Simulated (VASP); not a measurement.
# Te: structure and properties in VASP, part 6 of 7

What structure and properties does r2SCAN + rVV10 give Te, and how near are they to the measured ones? The start is a cell from a database of measured crystal structures.

VASP 6.6.1, plane waves and PAW; the level of theory is named at each step.

Still holding for the runs below: Spin-orbit coupling is off here; with elements this heavy it splits and shifts levels by tenths of an eV or more.

So far, gap on the k-mesh (eV): 0.336 in steps 2, 3, 4, 6 and 8. The relaxed cell has a = 4.483, c = 5.945 Å (conventional setting).

### Step 10. Starting orbitals for the hybrid

This step: r2SCAN; plane waves and PAW (Te) (VASP 6.6.1).

A hybrid converges badly from random orbitals, so a cheap semilocal run writes a WAVECAR on the same mesh first.

INCAR reads:

```
SYSTEM = Te
PREC = Accurate
ENCUT = 400
EDIFF = 1E-05
NELM = 100
ISMEAR = 0
SIGMA = 0.05
LREAL = .FALSE.
ALGO = Normal
METAGGA = R2SCAN
LASPH = .TRUE.
NBANDS = 15
LORBIT = 11
LWAVE = .TRUE.
LCHARG = .FALSE.
KPAR = 2
```

POSCAR reads:

```
Te
1.0
    4.4833029524      0.0000000000      0.0000000000
   -2.2416514762      3.8826542496      0.0000000000
    0.0000000000      0.0000000000      5.9449296644
Te
3
Direct
    0.2646617998      0.0000000000      0.3333333333
    0.0000000000      0.2646617998      0.6666666667
    0.7353382002      0.7353382002      0.0000000000
```

KPOINTS reads:

```
Automatic mesh
0
Gamma
4 4 3
0 0 0
```

PAW data sets: Te (PBE family, release 64).

Started as:

```sh
mpirun -np 2 vasp_std
```

What it wrote:

```text
[banner, memory and clock lines left out]
running    2 mpi-ranks, on    1 nodes
 distrk:  each k-point on    1 cores,    2 groups
 distr:  one band on    1 cores,    1 groups

 POSCAR found type information on POSCAR Te
 POSCAR found :  1 types and       3 ions
 [... a notice as in an earlier step ...]

 LDA part: xc-table for (None), standard interpolation
 POSCAR, INCAR and KPOINTS ok, starting setup
 FFT: planning ... GRIDC
 FFT: planning ... GRID_SOFT
 FFT: planning ... GRID
 WAVECAR not read
 entering main loop
       N       E                     dE             d eps       ncg     rms          rms(c)
DAV:   1    -0.366798905247E+01   -0.36680E+01   -0.57617E+03   270   0.793E+02
DAV:   2    -0.753068816526E+02   -0.71639E+02   -0.68951E+02   361   0.131E+02
DAV:   3    -0.792162332980E+02   -0.39094E+01   -0.38929E+01   312   0.354E+01
DAV:   4    -0.792761387413E+02   -0.59905E-01   -0.59896E-01   379   0.532E+00
DAV:   5    -0.792770768805E+02   -0.93814E-03   -0.93814E-03   340   0.565E-01    0.988E+00
DAV:   6    -0.761835865573E+02    0.30935E+01   -0.48421E-01   298   0.508E+00    0.733E+00
DAV:   7    -0.762083174265E+02   -0.24731E-01   -0.10102E-01   361   0.217E+00    0.257E+00
DAV:   8    -0.762047519374E+02    0.35655E-02   -0.17143E-02   298   0.806E-01    0.166E-01
DAV:   9    -0.762048876825E+02   -0.13575E-03   -0.70589E-04   397   0.162E-01    0.112E-01
DAV:  10    -0.762050931896E+02   -0.20551E-03   -0.18589E-04   312   0.103E-01    0.480E-02
DAV:  11    -0.762051238644E+02   -0.30675E-04   -0.58920E-05   354   0.555E-02    0.166E-02
DAV:  12    -0.762051238463E+02    0.18103E-07   -0.46390E-06   184   0.144E-02
   1 F= -.76205124E+02 E0= -.76205124E+02  d E =-.529633E-15
 writing wavefunctions
```

Elapsed: 14 s, on 2 MPI ranks of Intel Xeon 6975P-C (Granite Rapids), shared host; peak memory 0.34 GiB.

Parts of OUTCAR (step 10):

```text
   k-points           NKPTS =      9   k-points in BZ     NKDIM =      9   number of bands    NBANDS=     15

   NELECT =      18.0000    total number of electrons

 E-fermi :   5.5753

 k-point     1 :       0.0000    0.0000    0.0000
  band No.  band energies     occupation
    ...
      5       2.7180      2.00000
      6       2.7180      2.00000
      7       3.8842      2.00000
      8       3.8842      2.00000
      9       4.7648      2.00000
     10       6.7228      0.00000
     11       6.7228      0.00000
     12       7.3737      0.00000
     13      10.9523      0.00000
     14      10.9523      0.00000
    ...

  Total        0.5474864      0.5474864      0.2632863      0.0000000      0.0000000      0.0000000
  in kB        8.4763800      8.4763800      4.0762927      0.0000000      0.0000000      0.0000000
  external PRESSURE =       7.0096842 kB  Pullay stress =       0.0000000 kB

 POSITION                                       TOTAL-FORCE (eV/Angst)
 -----------------------------------------------------------------------------------
      1.18656      0.00000      1.98164        -0.041390      0.000000      0.000000
     -0.59328      1.02759      3.96329         0.020695     -0.035845     -0.000000
      1.64837      2.85506      0.00000         0.020695      0.035845      0.000000
 -----------------------------------------------------------------------------------
    total drift:                                0.000000      0.000000      0.000000

  FREE ENERGIE OF THE ION-ELECTRON SYSTEM (eV)
  ---------------------------------------------------
  free  energy   TOTEN  =       -76.2051238463 eV

  energy  without entropy=      -76.2051238463  energy(sigma->0) =      -76.20512385

[... 7 parts as in an earlier step ...]

[... 9 further parts left out ...]
```

A gap read on the k-mesh alone can miss the band edges.

Numbers from this step:

- SCF cycles: 12
- bands: 15
- irreducible k-points: 9
- free energy (TOTEN): -76.2051 eV
- Fermi energy: 5.575 eV
- pressure: 0.7010 GPa
- valence top at k: 0.25, 0.25, 0.3333
- conduction bottom at k: 0, 0, 0.3333
- least direct gap at k: 0.25, 0.25, 0.3333
- gap on the k-mesh: 1.007 eV
- least direct gap on the k-mesh: 1.202 eV

### Step 11. Band structure (HSE06)

This step: HSE06; plane waves and PAW (Te) (VASP 6.6.1).

HSE06 mixes in a quarter of exact exchange at short range, at far higher cost; in semiconductors this cures much of the gap error, while metals seldom gain.

INCAR reads:

```
SYSTEM = Te
PREC = Accurate
ENCUT = 400
EDIFF = 1E-06
NELM = 100
ISMEAR = 0
SIGMA = 0.05
LREAL = .FALSE.
ALGO = Normal
LHFCALC = .TRUE.
AEXX = 0.25
GGA = PE
HFSCREEN = 0.2
LASPH = .TRUE.
NBANDS = 15
PRECFOCK = Fast
LORBIT = 11
LWAVE = .FALSE.
LCHARG = .FALSE.
KPAR = 2
```

POSCAR is that of step 10.

KPOINTS is that of step 10.

KPOINTS_OPT reads:

```
Line mode
6
Line-mode
Reciprocal
  0.00000000   0.00000000   0.00000000 GAMMA
  0.50000000   0.00000000   0.00000000 M

  0.50000000   0.00000000   0.00000000 M
  0.33333333   0.33333333   0.00000000 K

  0.33333333   0.33333333   0.00000000 K
  0.00000000   0.00000000   0.00000000 GAMMA

  0.00000000   0.00000000   0.00000000 GAMMA
  0.00000000   0.00000000   0.50000000 A

  0.00000000   0.00000000   0.50000000 A
  0.50000000   0.00000000   0.50000000 L

  0.50000000   0.00000000   0.50000000 L
  0.33333333   0.33333333   0.50000000 H

  0.33333333   0.33333333   0.50000000 H
  0.00000000   0.00000000   0.50000000 A

  0.50000000   0.00000000   0.50000000 L
  0.50000000   0.00000000   0.00000000 M

  0.33333333   0.33333333   0.00000000 K
  0.33333333   0.33333333   0.50000000 H
```

The run starts from files that an earlier step left in the folder.

Started as:

```sh
mpirun -np 2 vasp_std
```

What it wrote:

```text
[banner, memory and clock lines left out]
running    2 mpi-ranks, on    1 nodes
 distrk:  each k-point on    1 cores,    2 groups
 distr:  one band on    1 cores,    1 groups

 POSCAR found type information on POSCAR Te
 POSCAR found :  1 types and       3 ions
 LDA part: xc-table for (Slater+PW92), standard interpolation
 found WAVECAR, reading the header
 POSCAR, INCAR and KPOINTS ok, starting setup
 FFT: planning ... GRIDC
 FFT: planning ... GRID_SOFT
 FFT: planning ... GRID
 reading WAVECAR
 the WAVECAR file was read successfully
 initial charge from wavefunction
 entering main loop
       N       E                     dE             d eps       ncg     rms          rms(c)
DAV:   1    -0.118744039594E+02   -0.11874E+02   -0.27646E+00   291   0.105E+01    0.215E+01
DAV:   2    -0.118912794109E+02   -0.16875E-01   -0.62527E-02   412   0.206E+00    0.151E+01
DAV:   3    -0.118904873598E+02    0.79205E-03   -0.83253E-04   347   0.173E-01    0.928E+00
DAV:   4    -0.118901073033E+02    0.38006E-03   -0.11924E-04   419   0.711E-02    0.551E+00
DAV:   5    -0.118899811712E+02    0.12613E-03   -0.51211E-05   419   0.461E-02    0.323E+00
DAV:   6    -0.118899432272E+02    0.37944E-04   -0.18182E-05   412   0.274E-02    0.189E+00
DAV:   7    -0.118899336010E+02    0.96262E-05   -0.65437E-06   404   0.163E-02    0.110E+00
DAV:   8    -0.118899316891E+02    0.19119E-05   -0.22461E-06   326   0.953E-03    0.641E-01
DAV:   9    -0.118899320113E+02   -0.32216E-06   -0.63698E-07   205   0.580E-03
   1 F= -.11889932E+02 E0= -.11889932E+02  d E =-.177977E-12
 Start KPOINTS_OPT (optional k-point list driver)
k-point batch [1-9\54]
       N       E                     dE             ncg
DAV:   1     0.629972882772E+03   -0.20650E+04      270
DAV:   2    -0.336198674729E+02   -0.66359E+03      347
DAV:   3    -0.114657520381E+03   -0.81038E+02      326
DAV:   4    -0.117020615477E+03   -0.23631E+01      412
DAV:   5    -0.117046873669E+03   -0.26258E-01      340
DAV:   6    -0.117047167174E+03   -0.29350E-03      405
DAV:   7    -0.117047170989E+03   -0.38154E-05      278
DAV:   8    -0.117047171073E+03   -0.84445E-07      247
[...]
k-point batch [46-54\54]
       N       E                     dE             ncg
DAV:   1     0.545514593546E+03   -0.37398E+04      270
DAV:   2    -0.866090659088E+02   -0.63212E+03      354
DAV:   3    -0.152875469384E+03   -0.66266E+02      312
DAV:   4    -0.154818665718E+03   -0.19432E+01      412
DAV:   5    -0.154841216862E+03   -0.22551E-01      326
DAV:   6    -0.154841469611E+03   -0.25275E-03      391
DAV:   7    -0.154841472883E+03   -0.32722E-05      248
DAV:   8    -0.154841472965E+03   -0.81914E-07      254
```

The job ended after 3.8 min (2 MPI ranks; peak memory 0.6 GiB; 7.3 min of CPU time).

OUTCAR, selected parts (step 11):

```text
   k-points           NKPTS =      9   k-points in BZ     NKDIM =     48   number of bands    NBANDS=     15

   NELECT =      18.0000    total number of electrons

  exchange ACFDT corr.  =         0.00000000  see jH, gK, PRB 81, 115126

 E-fermi :   5.3040

 k-point     1 :       0.0000    0.0000    0.0000
  band No.  band energies     occupation
    ...
      5       2.3970      2.00000
      6       2.3970      2.00000
      7       3.5148      2.00000
      8       3.5148      2.00000
      9       4.4637      2.00000
     10       6.9037      0.00000
     11       6.9037      0.00000
     12       7.6052      0.00000
     13      11.0065      0.00000
     14      11.0065      0.00000
    ...

 POSITION                                       TOTAL-FORCE (eV/Angst)
 -----------------------------------------------------------------------------------
      1.18656      0.00000      1.98164        -0.293371     -0.000000     -0.000000
     -0.59328      1.02759      3.96329         0.146685     -0.254066      0.000000
      1.64837      2.85506      0.00000         0.146685      0.254066      0.000000
 -----------------------------------------------------------------------------------
    total drift:                               -0.000001     -0.000002     -0.000000

  FREE ENERGIE OF THE ION-ELECTRON SYSTEM (eV)
  ---------------------------------------------------
  free  energy   TOTEN  =       -11.8899320113 eV

  energy  without entropy=      -11.8899320113  energy(sigma->0) =      -11.88993201

[... 8 parts as in an earlier step ...]

[... 8 further parts left out ...]
```

The k-mesh is coarse for exact exchange; levels may shift by about 0.1 eV on a finer one.

This step gave:

```
SCF cycles                        : 9
free energy (TOTEN)               : -11.89 eV
Fermi energy                      : 5.304 eV
least gap on mesh and path        : 0.6101 eV
least direct gap on mesh and path : 0.6258 eV
valence top at k                  : 0.3667, 0.2667, 0.5
conduction bottom at k            : 0.3333, 0.3333, 0.5
least direct gap at k             : 0.3333, 0.3333, 0.5
```

The electronic bands at the labelled points (eV, zero at the valence-band top; v1 is the highest filled band, c1 the lowest empty one):

```
    point     v4     v3     v2     v1    c1    c2    c3    c4
        Γ  -2.96  -1.84  -1.84  -0.89  1.55  1.55  2.25  5.65
        M  -3.86  -3.76  -1.16  -0.94  1.40  1.52  3.64  4.46
        K  -3.30  -3.30  -3.07  -2.86  3.50  3.50  3.87  5.54
        Γ  -2.96  -1.84  -1.84  -0.89  1.55  1.55  2.25  5.65
        A  -2.87  -1.53  -1.20  -1.20  1.00  1.06  1.06  4.72
        L  -3.92  -2.59  -2.23  -0.21  1.26  2.52  3.17  5.29
        H  -5.43  -1.12  -0.02  -0.02  0.61  1.99  1.99  6.61
        A  -2.87  -1.53  -1.20  -1.20  1.00  1.06  1.06  4.72
jump to L  -3.92  -2.59  -2.23  -0.21  1.26  2.52  3.17  5.29
        M  -3.86  -3.76  -1.16  -0.94  1.40  1.52  3.64  4.46
jump to K  -3.30  -3.30  -3.07  -2.86  3.50  3.50  3.87  5.54
        H  -5.43  -1.12  -0.02  -0.02  0.61  1.99  1.99  6.61
```

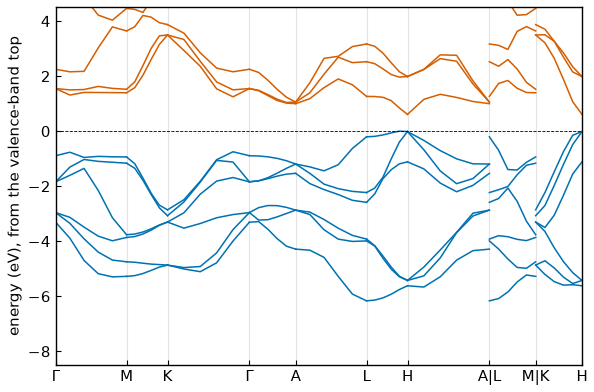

Electronic bands along the path; lines of filled and empty bands in two colours.

Force by atom:

```
atom  x (eV/Å)  y (eV/Å)  z (eV/Å)   size
 Te1    -0.293     0.000     0.000  0.293
 Te2     0.147    -0.254     0.000  0.293
 Te3     0.147     0.254     0.000  0.293
```

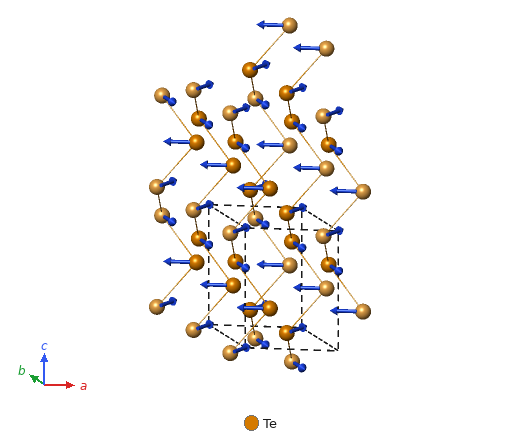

Force as arrows, the longest 0.293 eV/Å. 1×2×2 cells are drawn. Some periodic images of atoms are drawn too.

The gap moves by +0.30 eV against r2SCAN with rVV10, which ran on another mesh.

### Step 12. Bands along the symmetry lines (TB-mBJ)

This step: TB-mBJ; plane waves and PAW (Te) (VASP 6.6.1).

The mesh alone shows little of the dispersion and can miss band extrema, so KPOINTS_OPT adds a path through the symmetry points after the self-consistent cycle. TB-mBJ is a local potential fitted to gaps: it costs far less than a hybrid but gives no energy.

INCAR reads:

```
SYSTEM = Te
PREC = Accurate
ENCUT = 400
EDIFF = 1E-06
NELM = 150
ISMEAR = 0
SIGMA = 0.05
LREAL = .FALSE.
ALGO = Normal
METAGGA = MBJ
LASPH = .TRUE.
NBANDS = 22
LORBIT = 11
LWAVE = .FALSE.
LCHARG = .FALSE.
KPAR = 2
```

POSCAR is that of step 11.

KPOINTS reads:

```
Automatic mesh
0
Gamma
6 6 4
0 0 0
```

Edit KPOINTS_OPT of step 11 so:

```diff
@@ -1,3 +1,3 @@
 Line mode
-6
+16
 Line-mode
```

Started as:

```sh
mpirun -np 2 vasp_std
```

What it wrote:

```text
[... set-up lines as in an earlier step ...]
 entering main loop
       N       E                     dE             d eps       ncg     rms          rms(c)
DAV:   1     0.103677092503E+04    0.10368E+04   -0.52684E+03  1056   0.529E+02
DAV:   2     0.975111569530E+03   -0.61659E+02   -0.58330E+02  1326   0.996E+01
DAV:   3     0.971366453205E+03   -0.37451E+01   -0.37084E+01  1298   0.248E+01
DAV:   4     0.971315006047E+03   -0.51447E-01   -0.51440E-01  1246   0.337E+00
DAV:   5     0.971313901791E+03   -0.11043E-02   -0.11042E-02  1294   0.514E-01    0.135E+01
DAV:   6     0.971863391773E+03    0.54949E+00   -0.46298E+00  1152   0.846E+00    0.529E+00
DAV:   7     0.972792186628E+03    0.92879E+00   -0.33027E-01  1146   0.250E+00    0.429E+00
DAV:   8     0.973177212916E+03    0.38503E+00   -0.90518E-02  1278   0.120E+00    0.155E+00
DAV:   9     0.973341782625E+03    0.16457E+00   -0.13816E-02  1296   0.510E-01    0.159E-01
DAV:  10     0.973343864213E+03    0.20816E-02   -0.90674E-04  1314   0.137E-01    0.185E-01
DAV:  11     0.973326344789E+03   -0.17519E-01   -0.17943E-04  1242   0.684E-02    0.505E-02
DAV:  12     0.973327203438E+03    0.85865E-03   -0.89439E-05  1348   0.405E-02    0.144E-02
DAV:  13     0.973334410193E+03    0.72068E-02   -0.17511E-05  1324   0.174E-02    0.228E-02
DAV:  14     0.973338015590E+03    0.36054E-02   -0.92027E-07   990   0.524E-03    0.113E-02
DAV:  15     0.973339862927E+03    0.18473E-02   -0.64106E-07   738   0.379E-03    0.157E-03
DAV:  16     0.973340084880E+03    0.22195E-03   -0.10706E-07   672   0.176E-03    0.274E-03
DAV:  17     0.973340439803E+03    0.35492E-03   -0.43408E-08   660   0.104E-03    0.187E-03
DAV:  18     0.973340413214E+03   -0.26589E-04   -0.89030E-09   654   0.504E-04    0.778E-04
DAV:  19     0.973340408016E+03   -0.51976E-05   -0.34237E-09   636   0.313E-04    0.246E-04
DAV:  20     0.973340388838E+03   -0.19178E-04   -0.67923E-10   636   0.149E-04    0.145E-04
DAV:  21     0.973340381924E+03   -0.69135E-05   -0.12104E-09   630   0.189E-04    0.232E-04
DAV:  22     0.973340381829E+03   -0.95264E-07   -0.22551E-10   624   0.747E-05
   1 F= 0.97334038E+03 E0= 0.97334038E+03  d E =-.331034E-10
 Start KPOINTS_OPT (optional k-point list driver)
k-point batch [1-24\144]
       N       E                     dE             ncg
DAV:   1     0.174112545195E+04   -0.49565E+04     1056
DAV:   2     0.133332215993E+03   -0.16078E+04     1366
DAV:   3     0.336724095127E+02   -0.99660E+02     1288
DAV:   4     0.321310406509E+02   -0.15414E+01     1278
DAV:   5     0.320933536256E+02   -0.37687E-01     1330
DAV:   6     0.320919041789E+02   -0.14494E-02     1398
DAV:   7     0.320918630119E+02   -0.41167E-04     1330
DAV:   8     0.320918612322E+02   -0.17797E-05     1042
DAV:   9     0.320918611648E+02   -0.67477E-07      894
[...]
k-point batch [121-144\144]
       N       E                     dE             ncg
DAV:   1     0.157071624932E+04   -0.93863E+04     1056
DAV:   2     0.313273218822E+02   -0.15394E+04     1426
DAV:   3    -0.548354703309E+02   -0.86163E+02     1340
DAV:   4    -0.562007139099E+02   -0.13652E+01     1262
DAV:   5    -0.562357186444E+02   -0.35005E-01     1412
DAV:   6    -0.562370138232E+02   -0.12952E-02     1302
DAV:   7    -0.562370637419E+02   -0.49919E-04     1414
DAV:   8    -0.562370658503E+02   -0.21084E-05     1074
DAV:   9    -0.562370659366E+02   -0.86289E-07      942
```

It took 51 s on 2 MPI ranks; peak memory 0.42 GiB; 98 s of CPU time.

OUTCAR, selected parts (step 12):

```text
   NELECT =      18.0000    total number of electrons

 E-fermi :   5.7527

 k-point     1 :       0.0000    0.0000    0.0000
  band No.  band energies     occupation
    ...
      5       2.8404      2.00000
      6       2.8404      2.00000
      7       3.9522      2.00000
      8       3.9522      2.00000
      9       4.7756      2.00000
     10       6.7358      0.00000
     11       6.7358      0.00000
     12       7.3878      0.00000
     13      10.8138      0.00000
     14      10.8138      0.00000
    ...

  Total       59.5223101     59.5223101     61.4834224      0.0000000      0.0000000      0.0000000
  in kB      921.5456108    921.5456108    951.9082500      0.0000000      0.0000000      0.0000000
  external PRESSURE =     931.6664905 kB  Pullay stress =       0.0000000 kB

 POSITION                                       TOTAL-FORCE (eV/Angst)
 -----------------------------------------------------------------------------------
      1.18656      0.00000      1.98164         1.050021     -0.000000      0.000000
     -0.59328      1.02759      3.96329        -0.525011      0.909345     -0.000000
      1.64837      2.85506      0.00000        -0.525011     -0.909345      0.000000
 -----------------------------------------------------------------------------------
    total drift:                                0.000003      0.000005     -0.000000

  FREE ENERGIE OF THE ION-ELECTRON SYSTEM (eV)
  ---------------------------------------------------
  free  energy   TOTEN  =       973.3403818291 eV

  energy  without entropy=      973.3403818292  energy(sigma->0) =      973.34038183

[... 9 parts as in an earlier step ...]

[... 8 further parts left out ...]
```

This functional is a potential without an energy, so its energies, forces and stress mean nothing and are not read.

Numbers from this step:

- SCF cycles: 22
- bands: 22
- irreducible k-points: 24
- Fermi energy: 5.753 eV
- least gap on mesh and path: 0.3886 eV
- least direct gap on mesh and path: 0.4179 eV
- valence top at k: 0.3333, 0.3333, 0.4667

Electronic bands along the path, in eV, zero at the valence-band top; v1 is the highest filled band, c1 the lowest empty one:

```
    point     v4     v3     v2     v1    c1    c2    c3    c4
        Γ  -2.73  -1.62  -1.62  -0.80  1.16  1.16  1.81  5.24
        M  -3.44  -3.30  -1.04  -0.84  1.09  1.18  3.48  3.78
        K  -2.90  -2.90  -2.74  -2.53  2.93  2.93  3.25  5.23
        Γ  -2.73  -1.62  -1.62  -0.80  1.16  1.16  1.81  5.24
        A  -2.64  -1.36  -1.04  -1.04  0.65  0.83  0.83  4.34
        L  -3.52  -2.30  -2.00  -0.18  0.95  2.05  2.68  4.94
        H  -4.79  -1.06  -0.03  -0.03  0.39  1.55  1.55  6.24
        A  -2.64  -1.36  -1.04  -1.04  0.65  0.83  0.83  4.34
jump to L  -3.52  -2.30  -2.00  -0.18  0.95  2.05  2.68  4.94
        M  -3.44  -3.30  -1.04  -0.84  1.09  1.18  3.48  3.78
jump to K  -2.90  -2.90  -2.74  -2.53  2.93  2.93  3.25  5.23
        H  -4.79  -1.06  -0.03  -0.03  0.39  1.55  1.55  6.24
```

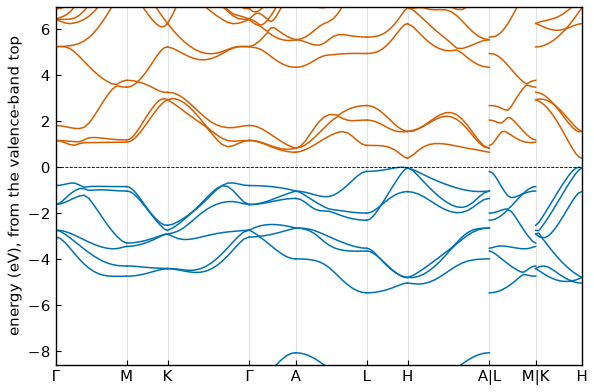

Electronic bands along the path; lines of filled and empty bands in two colours.

The gap moves by +0.08 eV against r2SCAN with rVV10.

[end of part 6 of 7]

[Lines on the potential files, build, host, timing and source positions are cut from VASP's logs without a mark.]

[Logs are printed without paths, hosts, clocks, repeated set-up lines and the standing remarks that a program may print on its own settings, such as how far it seeks lower states.]

[Hosts, paths, dates, database ids (printed as entryN), source tags and the programs' standing remarks are cut or masked in the printed files.]

[A measured line is paired with the nearest computed mode of its activity, which favours agreement.]

[In band tables of VASP the shares of atoms and orbitals are scaled to a sum of 1 inside the atoms' spheres.]
